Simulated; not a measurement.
# Phonons of NaF

A single layer of NaF with a square cell, 2.4 Å from its lowest to its highest nuclei, with a = 3.192 Å in the plane. Frequencies computed with PBEsol by linear response on a 4 × 4 × 1 mesh of wavevectors (a plane-wave cutoff of 420 eV and 8 × 8 × 1 k-points). The density of states beside it is slightly smoothed.

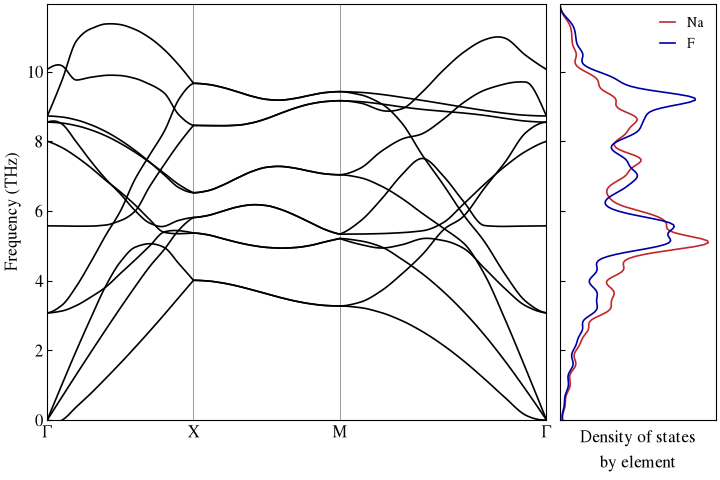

## Questions

1. What is the highest frequency on the path, in THz and in meV?
2. How many atoms does the primitive cell hold, judging by the number of branches?

## Answers

1. 11.37 THz, which is 47.0 meV.
2. Four: there are 12 branches, three for each atom.

Measured cost: 3.5 min on 4 threads of Arm Neoverse V2, shared host (DFPT phonons, PBEsol, NaF, 4 atoms, k-mesh 8×8×1, cutoff 420 eV, q-mesh 4×4×1).
